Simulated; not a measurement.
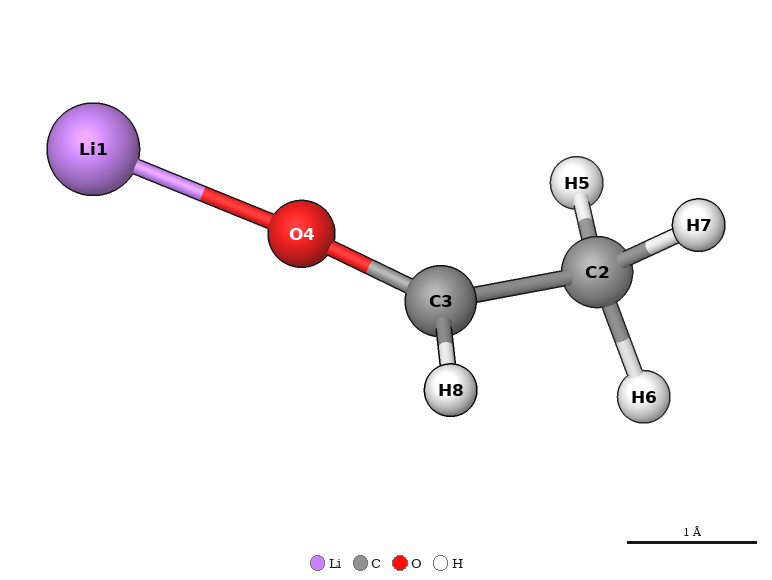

The species has charge +1 and is a spin singlet. Computed geometry: PBE0-D4/def2-TZVP optimisation.

Give these bond angles: C3–C2–H5, C3–C2–H6, H5–C2–H6, H6–C2–H7, C2–C3–O4, C2–C3–H8, O4–C3–H8, Li1–O4–C3.

```
    angle  degrees
 C3–C2–H5    112.7
 C3–C2–H6    108.5
 H5–C2–H6    110.8
 H6–C2–H7    105.1
 C2–C3–O4    124.5
 C2–C3–H8    117.2
 O4–C3–H8    118.3
Li1–O4–C3    173.9
```

Cost: the PBE0-D4/def2-TZVP relaxation behind this (8 atoms in its input) took 18 s of wall time on 2 threads (processor not recorded). The program was a development build.
